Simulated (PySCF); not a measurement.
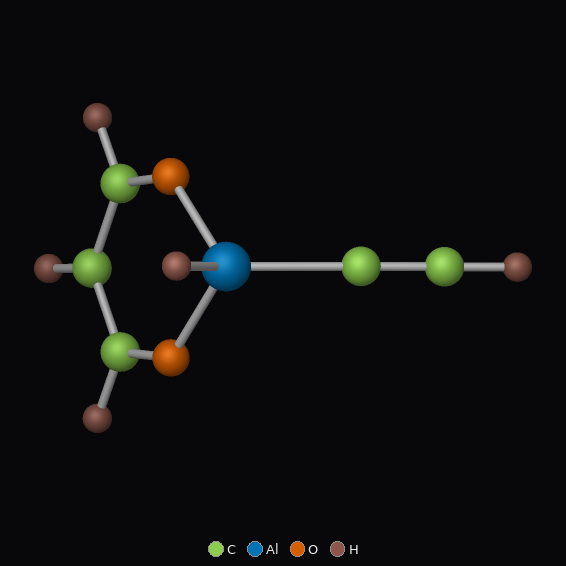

Computed geometry: GFN2-xTB optimisation. No frequency run is at hand to confirm it as a minimum. Method: CAM-B3LYP/def2-SVPD, gas phase (PySCF 2.14.0). Excitations: vertical, linear response.

Predict the main results.

The species is C₅H₅AlO₂ (`C#[C][Al@@H-]1[O]C=CC=[O+]1`).
- dipole moment: 4.23 D
- HOMO energy (Kohn–Sham orbital): −9.00 eV
- LUMO energy (Kohn–Sham orbital): −1.42 eV
- HOMO–LUMO gap: 7.59 eV
- mean static polarisability: 84.8 bohr³
- lowest vertical singlet excitation: 4.49 eV
- its oscillator strength: 0.001
- brightest of the 8 lowest singlets: 4.65 eV
- its oscillator strength: 0.12

The geometry is semi-empirical. Around Al such bond lengths and angles can be off by a tenth of an ångström or more and by several degrees, and values that hang on the shape move with them.

Timing: the TDDFT CAM-B3LYP/def2-SVPD run behind this (13 atoms in its input) took 41 s of wall time on one thread (processor not recorded).
